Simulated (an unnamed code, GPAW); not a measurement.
**Work function of a 11-layer slab of Pt(110) at several levels**

Wanted: work functions and dipole of a 11-layer slab of Pt(110), with the cost of each level.

Main program and level: GPAW 26.7.0 and the unnamed code; unnamed-code plane waves; slab in vacuum with a dipole correction, relaxation, in the first sound run; inputs show where later runs differ.

## (1) Starting point

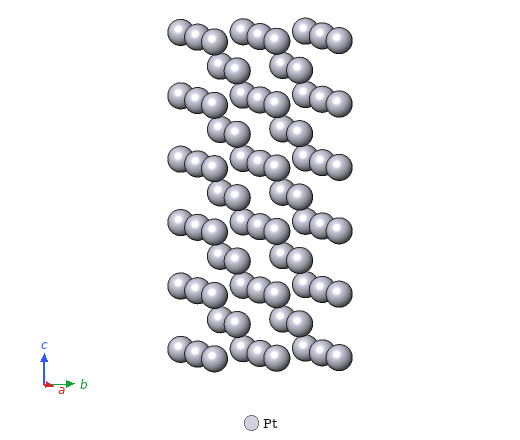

The starting structure, seen from the side, with the c axis up (platinum light grey). 2×2×1 cells are drawn. Some periodic images of atoms are drawn too.

The cell holds 11 atoms: 11 Pt. Its edges and angles: a = 3.920 Å, b = 2.772 Å, c = 27.859 Å, α = 90.0°, β = 90.0°, γ = 90.0°. Vacuum lies along c.

Coordinates:

```cif
data_structure
_symmetry_space_group_name_H-M 'P 1'
_symmetry_Int_Tables_number 1
_cell_length_a 3.9200
_cell_length_b 2.7719
_cell_length_c 27.8593
_cell_angle_alpha 90.000
_cell_angle_beta 90.000
_cell_angle_gamma 90.000
_cell_volume 302.71
loop_
_atom_site_label
_atom_site_type_symbol
_atom_site_fract_x
_atom_site_fract_y
_atom_site_fract_z
_atom_site_occupancy
Pt1 Pt 0.00000 0.00000 0.25126 1
Pt2 Pt 0.50000 0.50000 0.30101 1
Pt3 Pt 0.00000 0.00000 0.35076 1
Pt4 Pt 0.50000 0.50000 0.40051 1
Pt5 Pt 0.00000 0.00000 0.45025 1
Pt6 Pt 0.50000 0.50000 0.50000 1
Pt7 Pt 0.00000 0.00000 0.54975 1
Pt8 Pt 0.50000 0.50000 0.59949 1
Pt9 Pt 0.00000 0.00000 0.64924 1
Pt10 Pt 0.50000 0.50000 0.69899 1
Pt11 Pt 0.00000 0.00000 0.74874 1
```

## (2) Relaxing the atoms

The atoms are relaxed first, since the surface dipole, and with it the work function, follows the positions of the outer layers. The lowest 5 atoms are held at bulk positions and keep their forces.

Contents of input.yaml:

```yaml
crystal:
  lattice:
    - [3.92, 0.0, 0.0]
    - [0.0, 2.7718585823, 0.0]
    - [0.0, 0.0, 27.8592929113]
  atoms:
    - { symbol: Pt, position: [0.0, 0.0, 0.2512626585] }
    - { symbol: Pt, position: [0.5, 0.5, 0.3010101268] }
    - { symbol: Pt, position: [0.0, 0.0, 0.3507575951] }
    - { symbol: Pt, position: [0.5, 0.5, 0.4005050634] }
    - { symbol: Pt, position: [0.0, 0.0, 0.4502525317] }
    - { symbol: Pt, position: [0.5, 0.5, 0.5] }
    - { symbol: Pt, position: [0.0, 0.0, 0.5497474683] }
    - { symbol: Pt, position: [0.5, 0.5, 0.5994949366] }
    - { symbol: Pt, position: [0.0, 0.0, 0.6492424049] }
    - { symbol: Pt, position: [0.5, 0.5, 0.6989898732] }
    - { symbol: Pt, position: [0.0, 0.0, 0.7487373415] }
kpoints:
  mp_grid: { grid: [8, 11, 1] }
hamiltonian:
  xc: pbe
scf:
  occupations: { method: fermi_dirac, width: 0.1 }
efield:
  axis: 3
  dipole_correction: true
  ramp_width: 0.05
relax:
  f_tol: 0.02
  max_steps: 60
  constraints: [{ sites: [0, 1, 2, 3, 4] }]
output:
  write_potential: true
  write_density: true
  volumetric_format: npy
```

Run with:

```bash
> dft run input.yaml --threads 4 --pin off --max-ram 8192MiB --backend cpu --events-out ev --progress --plain --runs-dir out
```

Numbers of over 12 decimals in the logs are rounded to 6 here.

Output:

```text
Engine: dft, x86_64-unknown-linux-gnu
Pseudopotentials: kind: paw
Pseudopotential: Pt, paw, valence charge 18, recommended cutoff 420 eV (normal), Pt.paw
Functional definition: PBE
  parameter kappa = 0.804
  parameter beta = 0.066725
  exchange = pbe_x(kappa = kappa, mu = beta*pi^2/3)
  correlation = pbe_c(beta = beta)
Crystal: 11 atoms, lattice volume = 302.710 Å³
Basis set: ecut = 420 eV, 5917 PW (Γ), exchange–correlation on 54×40×384 points (8 copies of the dense FFT grid, shifted against one another)
Bands: 119, of which v1, the nominal top of the filled ones, is band 99 counted from 1 (98 counted from 0)
Symmetry: 4 space group operations
k-points: 30 of 88
Non-local potential: Pt, projectors of the file, l = 0: 3, l = 1: 2, l = 2: 2, l = 3: 1
PAW form: soft (Blöchl's): semilocal exchange-correlation on the pseudo side does not see the compensation charge
PAW one-centre angular grid: Pt, 590 points (default); XC on 64 Gauss nodes
Initial density: superposition of atomic densities (neutral atoms: chi_scale 0, normalization atom), corrected by the library's trained network
Initial wavefunctions: pseudopotential atomic-orbital guess
Functional: x = pbe(κ = 0.804, μ = 0.219515), c = pbe(β = 0.066725)
SCF iter   1: F=—  HF=-137750.914720 eV  |F-HF|=—  |Δ(HF+E_count)|=         —  Δρ=1.94e-2  dr2=2.34e1  ethr=1.77e-3  p=0.000 e·Å  D=5.19e-13 V/Å  ΔV_dip=-0.00 eV  dr2_dipole=1.47e-7  V_vac-E_F(+/−)=4.83/4.83 eV  ⟨swp⟩=7.4  Hψ=14564  notcnv=0  defer=84
efield: sawtooth ramp at fractional position 0.9750 (placed from the atoms, in the widest stretch of the axis that holds none; the zero of the levels goes with the place), width 0.0500; the density the first Hamiltonian is built on has a dipole p = 0.000 e·Å; the dipole correction subtracts the counter field D = 5.19e-13 V/Å, which shifts the + side's vacuum level by -0.00 eV against the − side's; the planar-averaged density in the ramp window peaks in size at 7.3e-6 e/Å³
preconditioner: auto → LDOS  [metal: Δε(μ)=0.001 eV  Ē_g=7.653 eV  σ=0.100 eV  W_gap=0.00  n_scr=78 (ndim 8)  ℏωp=22.4 eV  f_vac=0.409  D(μ)=19.14/eV (n_scr^D=214)  β→1.0]
SCF iter   2: F=—  HF=-137750.687384 eV  |F-HF|=—  |Δ(HF+E_count)|=   2.27e-1  Δρ=4.70e-3  dr2=2.31e-1  ethr=1.77e-3  p=-0.000 e·Å  D=-1.58e-6 V/Å  ΔV_dip=0.00 eV  dr2_dipole=6.21e-10  V_vac-E_F(+/−)=5.35/5.35 eV  ⟨swp⟩=2.2  Hψ=4274  notcnv=0  defer=162
SCF iter   3: F=—  HF=-137750.695383 eV  |F-HF|=—  |Δ(HF+E_count)|=   8.00e-3  Δρ=2.56e-3  dr2=4.95e-2  ethr=1.17e-4  p=-0.000 e·Å  D=-4.61e-7 V/Å  ΔV_dip=0.00 eV  dr2_dipole=3.27e-8  V_vac-E_F(+/−)=5.26/5.26 eV  ⟨swp⟩=2.0  Hψ=5005  notcnv=0  defer=174
SCF iter   4: F=—  HF=-137750.688747 eV  |F-HF|=—  |Δ(HF+E_count)|=   6.64e-3  Δρ=7.19e-4  dr2=3.18e-3  ethr=2.50e-5  p=-0.000 e·Å  D=-8.51e-7 V/Å  ΔV_dip=0.00 eV  dr2_dipole=6.51e-9  V_vac-E_F(+/−)=5.33/5.33 eV  ⟨swp⟩=2.0  Hψ=5054  notcnv=0  defer=174
SCF iter   5: F=—  HF=-137750.689266 eV  |F-HF|=—  |Δ(HF+E_count)|=   5.19e-4  Δρ=3.01e-4  dr2=1.17e-3  ethr=1.60e-6  p=-0.000 e·Å  D=-2.66e-7 V/Å  ΔV_dip=0.00 eV  dr2_dipole=2.63e-9  V_vac-E_F(+/−)=5.33/5.33 eV  ⟨swp⟩=2.2  Hψ=5398  notcnv=0  defer=168
SCF iter   6: F=—  HF=-137750.689209 eV  |F-HF|=—  |Δ(HF+E_count)|=   5.73e-5  Δρ=1.40e-4  dr2=2.09e-4  ethr=5.92e-7  p=-0.000 e·Å  D=-1.51e-7 V/Å  ΔV_dip=0.00 eV  dr2_dipole=5.38e-10  V_vac-E_F(+/−)=5.33/5.33 eV  ⟨swp⟩=1.6  Hψ=3504  notcnv=0  defer=168
SCF iter   7: F=—  HF=-137750.689207 eV  |F-HF|=—  |Δ(HF+E_count)|=   1.56e-6  Δρ=4.11e-5  dr2=1.44e-5  ethr=1.05e-7  p=-0.000 e·Å  D=-2.05e-8 V/Å  ΔV_dip=0.00 eV  dr2_dipole=1.95e-12  V_vac-E_F(+/−)=5.33/5.33 eV  ⟨swp⟩=2.2  Hψ=4624  notcnv=0  defer=168
SCF iter   8: F=-137750.689205 eV  HF=-137750.689208 eV  |F-HF|=3.53e-6  |Δ(HF+E_count)|=   1.41e-6  Δρ=1.82e-5  dr2=4.14e-6  ethr=5.05e-9  p=0.000 e·Å  D=3.15e-8 V/Å  ΔV_dip=-0.00 eV  dr2_dipole=1.44e-11  V_vac-E_F(+/−)=5.33/5.33 eV  ⟨swp⟩=12.1  Hψ=30349  notcnv=0
SCF 1 converged in 8 iterations: F = -137750.689205 eV  dr2 = 4.14e-6
  greatest PAW one-centre occupation: 1.000 electrons in one spin orbital (limit 2), on the Pt atom at site 2 (counted from 0), in its partial waves of l = 0
relax step   1: F+E_penalty+E_count = -137750.68920487 eV  Δ(F+E_penalty+E_count) = +0.000e0 eV  max|allowed force component| = 1.106e0 eV/Å  Δτ_max = 0.0000 Å  (8 SCF iters, dr2 threshold 1.00e-5 eV, accepted)
Initial density: handed on by an earlier stage of this run
Initial wavefunctions: those handed on with the density
iter 1 solved again at ethr=7.02e-4 eV; its pass at ethr=3.10e-3 eV (dr2=1.39e0 eV) is discarded
SCF iter   1: F=—  HF=-137750.819533 eV  |F-HF|=—  |Δ(HF+E_count)|=         —  Δρ=9.67e-3  dr2=1.30e0  ethr=7.02e-4  p=0.000 e·Å  D=1.19e-6 V/Å  ΔV_dip=-0.00 eV  dr2_dipole=5.15e-1  V_vac-E_F(+/−)=5.33/5.33 eV  ⟨swp⟩=1.1  Hψ=12494  notcnv=0  defer=166
efield: sawtooth ramp at fractional position 0.9750 (handed on by an earlier solve), width 0.0500; the density the first Hamiltonian is built on has a dipole p = 0.000 e·Å; the dipole correction subtracts the counter field D = 1.19e-6 V/Å, which shifts the + side's vacuum level by -0.00 eV against the − side's; the planar-averaged density in the ramp window peaks in size at 3.7e-6 e/Å³
preconditioner: auto → LDOS  [metal: Δε(μ)=0.014 eV  Ē_g=7.713 eV  σ=0.100 eV  W_gap=0.03  n_scr=78 (ndim 8)  ℏωp=22.4 eV  f_vac=0.408  D(μ)=20.15/eV (n_scr^D=228)  β→1.0]
SCF iter   2: F=—  HF=-137750.801958 eV  |F-HF|=—  |Δ(HF+E_count)|=   1.76e-2  Δρ=3.39e-3  dr2=4.60e-2  ethr=6.55e-4  p=-0.000 e·Å  D=-2.55e-4 V/Å  ΔV_dip=0.01 eV  dr2_dipole=1.61e-3  V_vac-E_F(+/−)=5.33/5.33 eV  ⟨swp⟩=2.0  Hψ=4913  notcnv=0  defer=166
SCF iter   3: F=—  HF=-137750.792419 eV  |F-HF|=—  |Δ(HF+E_count)|=   9.54e-3  Δρ=1.64e-3  dr2=4.52e-2  ethr=2.32e-5  p=0.000 e·Å  D=2.59e-5 V/Å  ΔV_dip=-0.00 eV  dr2_dipole=8.13e-3  V_vac-E_F(+/−)=5.33/5.33 eV  ⟨swp⟩=2.9  Hψ=7240  notcnv=0  defer=167
SCF iter   4: F=—  HF=-137750.788046 eV  |F-HF|=—  |Δ(HF+E_count)|=   4.37e-3  Δρ=5.04e-4  dr2=1.66e-3  ethr=2.28e-5  p=0.000 e·Å  D=9.56e-5 V/Å  ΔV_dip=-0.00 eV  dr2_dipole=2.98e-5  V_vac-E_F(+/−)=5.32/5.33 eV  ⟨swp⟩=2.0  Hψ=5206  notcnv=0  defer=170
SCF iter   5: F=—  HF=-137750.787939 eV  |F-HF|=—  |Δ(HF+E_count)|=   1.07e-4  Δρ=1.90e-4  dr2=6.29e-4  ethr=8.38e-7  p=0.000 e·Å  D=1.15e-4 V/Å  ΔV_dip=-0.00 eV  dr2_dipole=1.47e-5  V_vac-E_F(+/−)=5.32/5.33 eV  ⟨swp⟩=2.5  Hψ=5609  notcnv=0  defer=170
[...]
SCF iter   5: F=—  HF=-137750.813324 eV  |F-HF|=—  |Δ(HF+E_count)|=   2.51e-4  Δρ=3.89e-4  dr2=1.35e-3  ethr=1.77e-6  p=-0.002 e·Å  D=-1.21e-3 V/Å  ΔV_dip=0.03 eV  dr2_dipole=1.59e-4  V_vac-E_F(+/−)=5.36/5.32 eV  ⟨swp⟩=2.4  Hψ=5348  notcnv=0  defer=179
SCF iter   6: F=—  HF=-137750.813248 eV  |F-HF|=—  |Δ(HF+E_count)|=   7.58e-5  Δρ=1.27e-4  dr2=1.59e-4  ethr=6.16e-7  p=-0.002 e·Å  D=-1.19e-3 V/Å  ΔV_dip=0.03 eV  dr2_dipole=5.80e-6  V_vac-E_F(+/−)=5.36/5.32 eV  ⟨swp⟩=1.9  Hψ=4088  notcnv=0  defer=180
SCF iter   7: F=—  HF=-137750.813236 eV  |F-HF|=—  |Δ(HF+E_count)|=   1.15e-5  Δρ=4.70e-5  dr2=1.55e-5  ethr=7.25e-8  p=-0.002 e·Å  D=-1.19e-3 V/Å  ΔV_dip=0.03 eV  dr2_dipole=1.16e-6  V_vac-E_F(+/−)=5.36/5.32 eV  ⟨swp⟩=2.0  Hψ=4754  notcnv=0  defer=180
SCF iter   8: F=-137750.813232 eV  HF=-137750.813237 eV  |F-HF|=4.40e-6  |Δ(HF+E_count)|=   4.49e-7  Δρ=1.53e-5  dr2=4.13e-6  ethr=2.21e-9  p=-0.002 e·Å  D=-1.16e-3 V/Å  ΔV_dip=0.03 eV  dr2_dipole=8.09e-7  V_vac-E_F(+/−)=5.35/5.32 eV  ⟨swp⟩=12.0  Hψ=30025  notcnv=0
SCF 3 converged in 8 iterations: F = -137750.813232 eV  dr2 = 4.13e-6
relax step   3: F+E_penalty+E_count = -137750.81323248 eV  Δ(F+E_penalty+E_count) = -2.533e-2 eV  max|allowed force component| = 3.511e-2 eV/Å  Δτ_max = 0.1452 Å  (8 SCF iters, dr2 threshold 4.84e-6 eV, accepted)
SCF iter   1: F=—  HF=-137750.812850 eV  |F-HF|=—  |Δ(HF+E_count)|=         —  Δρ=2.33e-4  dr2=1.76e-4  ethr=1.58e-6  p=-0.002 e·Å  D=-1.16e-3 V/Å  ΔV_dip=0.03 eV  dr2_dipole=1.27e-5  V_vac-E_F(+/−)=5.35/5.32 eV  ⟨swp⟩=2.4  Hψ=6268  notcnv=0  defer=176
efield: sawtooth ramp at fractional position 0.9750 (handed on by an earlier solve), width 0.0500; the density the first Hamiltonian is built on has a dipole p = -0.002 e·Å; the dipole correction subtracts the counter field D = -1.16e-3 V/Å, which shifts the + side's vacuum level by +0.03 eV against the − side's; the planar-averaged density in the ramp window peaks in size at 5.4e-6 e/Å³
preconditioner: auto → LDOS  [metal: Δε(μ)=0.003 eV  Ē_g=7.635 eV  σ=0.100 eV  W_gap=0.01  n_scr=78 (ndim 8)  ℏωp=22.4 eV  f_vac=0.403  D(μ)=20.36/eV (n_scr^D=232)  β→1.0]
SCF iter   2: F=—  HF=-137750.812825 eV  |F-HF|=—  |Δ(HF+E_count)|=   2.46e-5  Δρ=8.31e-5  dr2=5.13e-5  ethr=8.88e-8  p=-0.002 e·Å  D=-1.14e-3 V/Å  ΔV_dip=0.03 eV  dr2_dipole=1.65e-5  V_vac-E_F(+/−)=5.35/5.32 eV  ⟨swp⟩=2.1  Hψ=5866  notcnv=0  defer=176
SCF iter   3: F=—  HF=-137750.813342 eV  |F-HF|=—  |Δ(HF+E_count)|=   5.17e-4  Δρ=3.41e-5  dr2=1.47e-5  ethr=2.59e-8  p=-0.002 e·Å  D=-1.10e-3 V/Å  ΔV_dip=0.03 eV  dr2_dipole=2.63e-7  V_vac-E_F(+/−)=5.35/5.32 eV  ⟨swp⟩=2.0  Hψ=5174  notcnv=0  defer=176
SCF iter   4: F=—  HF=-137750.813341 eV  |F-HF|=—  |Δ(HF+E_count)|=   1.23e-6  Δρ=1.72e-5  dr2=2.81e-6  ethr=7.42e-9  p=-0.002 e·Å  D=-1.10e-3 V/Å  ΔV_dip=0.03 eV  dr2_dipole=2.74e-7  V_vac-E_F(+/−)=5.35/5.32 eV  ⟨swp⟩=2.0  Hψ=5051  notcnv=0  defer=176
SCF iter   5: F=—  HF=-137750.813341 eV  |F-HF|=—  |Δ(HF+E_count)|=   1.29e-7  Δρ=7.65e-6  dr2=8.35e-7  ethr=1.42e-9  p=-0.002 e·Å  D=-1.10e-3 V/Å  ΔV_dip=0.03 eV  dr2_dipole=4.69e-8  V_vac-E_F(+/−)=5.35/5.32 eV  ⟨swp⟩=1.4  Hψ=3566  notcnv=0  defer=176
SCF iter   6: F=-137750.813341 eV  HF=-137750.813341 eV  |F-HF|=4.18e-8  |Δ(HF+E_count)|=   4.62e-8  Δρ=2.34e-6  dr2=5.19e-8  ethr=5.05e-11  p=-0.002 e·Å  D=-1.10e-3 V/Å  ΔV_dip=0.03 eV  dr2_dipole=2.17e-9  V_vac-E_F(+/−)=5.35/5.32 eV  ⟨swp⟩=9.5  Hψ=27416  notcnv=0
SCF 4 converged in 6 iterations: F = -137750.813341 eV  dr2 = 5.19e-8
relax step   4: F+E_penalty+E_count = -137750.81334100 eV  Δ(F+E_penalty+E_count) = -1.085e-4 eV  max|allowed force component| = 3.083e-3 eV/Å  Δτ_max = 0.0042 Å  (6 SCF iters, accepted)
NSCF: frozen V_eff on 30 k-points
the band table was solved once a step of the walk had ended and its energy, with any forces and stress, was formed, with the checks that follow a solve (17500 applications of the Hamiltonian). They found nothing against the state; the energy, forces and stress were not computed again (output.eigenvalues in the input reference)
WARN: The output density's exchange-correlation potential varies sharply where the density is thin. Do not read a vacuum level from v_tot or v_xc, or from such a field of the output density. On a cell that repeats whose density bears no net charge and no dipole along the vacuum's axis use v_es (v_loc + v_h of the components); under efield.dipole_correction with no amplitude use v_es + v_field, which holds any externa [...]
SCF converged after 6 iterations
Free energy (F): -137750.813341 eV
Harris-Foulkes:  -137750.813341 eV  (|F-HF|=4.18e-8)
Internal energy: -137750.163664 eV  (E = F + TS)
E sigma→0 (E₀):  -137750.488502 eV
Entropy (-TS):   -0.649677 eV (-59.062 meV/atom)
Fermi energy:    10.358264 eV
Dipole field:    D = -0.001149 V/Å  (p = -0.001923 e·Å, saw-weighted, corrected)
Work function:   Φ+ = 5.3538 eV   Φ− = 5.3218 eV
Levels:          The Fermi level and band energies are counted from a zero that moves with the ramp; work functions are not
--- Per-component energies (eV) ---
  E_band       = -3941.859125
  E_kinetic    = 7009.505162
  E_local      = -314002.758106  (includes V_loc(G=0)·N_el)
  E_nonlocal   = 2200.640342
  E_hartree    = 153675.122383
  E_xc         = -2875.488095
  E_vxc        = -3325.449210  (∫ρ·V_xc dr)
  E_paw        = -103994.505298  (= ΣΔE_a)
  E_vpaw       = -3174.070533  (= ΣTr[D̂ρ^β])
  E_aug_tail   = 0.002224  (compensation charges beyond the density's cutoff)
  E_efield     = 0.000001  (sawtooth field / dipole correction)
  E_vefield    = 0.019347  (∫n·V_field dr)
  E_ewald      = 120237.317724
  E_smearing   = -0.649677  (= −TS)
  E_closure    = -0.000000  (closes the sum)
  Σ components = -137750.813341   (vs F -137750.813341, Δ=0.00e0)
--- Forces (eV/Å), atoms counted from 1 ---
  atom   1  Pt     0.00000000     0.00000000     0.39258297
  atom   2  Pt     0.00000000     0.00000000    -1.11343016
  atom   3  Pt     0.00000000     0.00000000    -0.06001117
  atom   4  Pt     0.00000000     0.00000000     0.32963400
  atom   5  Pt     0.00000000     0.00000000     0.45119865
  atom   6  Pt     0.00000000     0.00000000    -0.00046548
  atom   7  Pt     0.00000000     0.00000000     0.00308262
  atom   8  Pt     0.00000000     0.00000000     0.00007793
  atom   9  Pt     0.00000000     0.00000000    -0.00189171
  atom  10  Pt     0.00000000     0.00000000    -0.00058744
  atom  11  Pt     0.00000000     0.00000000    -0.00007816
  max |Σ_I F_I| component: 1.12e-4 eV/Å
--- Band table (eV; the first three rows and the last of 30) ---
  k-point 0: bands = [... 95 lower, 9.6574, 10.0582, 10.0802, 10.1421, 10.3082, 10.4408, 10.4637, 10.7374, ... 16 higher]
  k-point 1: bands = [... 95 lower, 9.7365, 9.8930, 10.0244, 10.1052, 10.2377, 10.2519, 10.3776, 10.6954, ... 16 higher]
  k-point 2: bands = [... 95 lower, 9.6769, 9.7452, 9.9210, 9.9394, 10.3336, 10.3747, 10.6788, 10.7234, ... 16 higher]
  k-point 29: bands = [... 95 lower, 10.3816, 10.4227, 10.5792, 10.6396, 10.9587, 11.1043, 12.2401, 12.4280, ... 16 higher]
--- Relaxed structure (4 steps of the walk, 4 accepted, 0 SCFs on fresh bases) ---
  F+E_penalty+E_count = -137750.81334100 eV   max|allowed force component| = 3.083e-3 eV/Å
  atoms:
    - { symbol: Pt, position: [0.0, 0.0, 0.2512626585] }
    - { symbol: Pt, position: [0.5, 0.5, 0.3010101268] }
    - { symbol: Pt, position: [0.0, 0.0, 0.3507575951] }
    - { symbol: Pt, position: [0.5, 0.5, 0.400505] }
    - { symbol: Pt, position: [0.0, 0.0, 0.4502525317] }
    - { symbol: Pt, position: [0.5, 0.5, 0.502151] }
    - { symbol: Pt, position: [0.0, 0.0, 0.553281] }
    - { symbol: Pt, position: [0.5, 0.5, 0.604563] }
    - { symbol: Pt, position: [0.0, 0.0, 0.655377] }
    - { symbol: Pt, position: [0.5, 0.5, 0.709845] }
    - { symbol: Pt, position: [0.0, 0.0, 0.754560] }
```

Elapsed: 1.8 min, on 4 threads of AMD EPYC 7R43, shared host; peak memory 1.4 GiB.

The steps of the relaxation:

```
step  energy less that of the first step (eV)  largest force component (eV/Å)
   1                                   0.0000                          1.1063
   2                                  -0.0987                          0.2783
   3                                  -0.1240                          0.0351
   4                                  -0.1241                          0.0031
```

The run keeps the 4 symmetry operations that it works with, so distortions that break them were not tested.

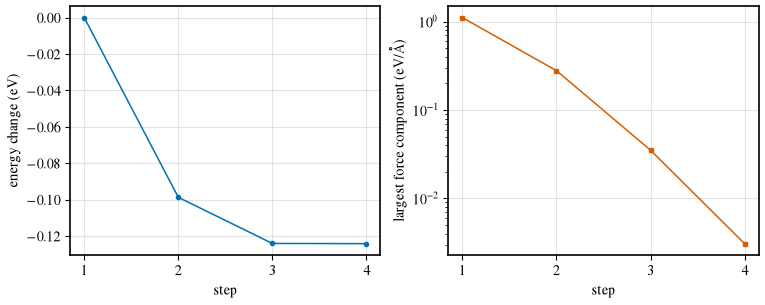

Energy and largest force along the relaxation.

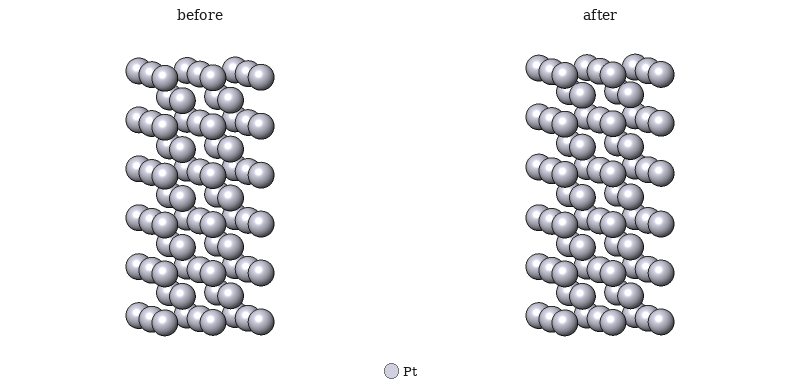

The structure before and after the relaxation, drawn at the same scale.

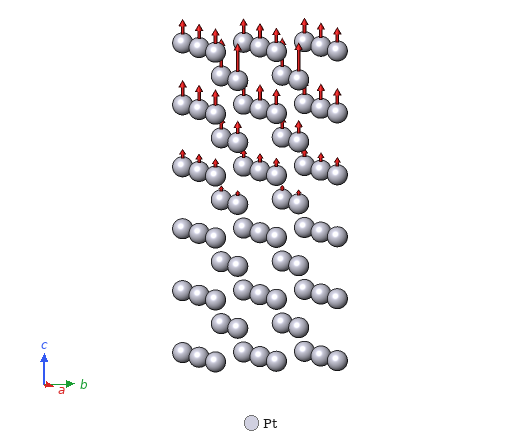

Displacements in the relaxation, exaggerated; the longest in the cell stands for 0.30 Å. 2×2×1 cells are drawn. Some periodic images of atoms are drawn too.

The atoms that moved most (Å):

```
atom     dx     dy     dz  length
Pt10  0.000  0.000  0.302   0.302
 Pt9  0.000  0.000  0.171   0.171
Pt11  0.000  0.000  0.162   0.162
 Pt8  0.000  0.000  0.141   0.141
 Pt7  0.000  0.000  0.098   0.098
 Pt6  0.000  0.000  0.060   0.060
```

The relaxed structure:

```cif
data_structure
_symmetry_space_group_name_H-M 'P 1'
_symmetry_Int_Tables_number 1
_cell_length_a 3.9200
_cell_length_b 2.7719
_cell_length_c 27.8593
_cell_angle_alpha 90.000
_cell_angle_beta 90.000
_cell_angle_gamma 90.000
_cell_volume 302.71
loop_
_atom_site_label
_atom_site_type_symbol
_atom_site_fract_x
_atom_site_fract_y
_atom_site_fract_z
_atom_site_occupancy
Pt1 Pt 0.00000 0.00000 0.25126 1
Pt2 Pt 0.50000 0.50000 0.30101 1
Pt3 Pt 0.00000 0.00000 0.35076 1
Pt4 Pt 0.50000 0.50000 0.40051 1
Pt5 Pt 0.00000 0.00000 0.45025 1
Pt6 Pt 0.50000 0.50000 0.50215 1
Pt7 Pt 0.00000 0.00000 0.55328 1
Pt8 Pt 0.50000 0.50000 0.60456 1
Pt9 Pt 0.00000 0.00000 0.65538 1
Pt10 Pt 0.50000 0.50000 0.70984 1
Pt11 Pt 0.00000 0.00000 0.75456 1
```

This step gave:

- free energy: -137750.8133 eV
- smearing term TS: 0.6497 eV
- symmetry operations: 4
- upper work function: 5.354 eV
- lower work function: 5.322 eV
- dipole along the normal: -0.001923 e·Å
- dipole field: -0.001149 V/Å
- vacuum level above: 15.71 eV
- vacuum level below: 15.68 eV

(Part 1 of 4 ends here.)

[Logs are printed without paths, hosts, clocks, repeated set-up lines and the standing remarks that a program may print on its own settings, such as how far it seeks lower states.]

[Hosts, paths, dates, database ids (printed as entryN), source tags and the programs' standing remarks are cut or masked in the printed files.]
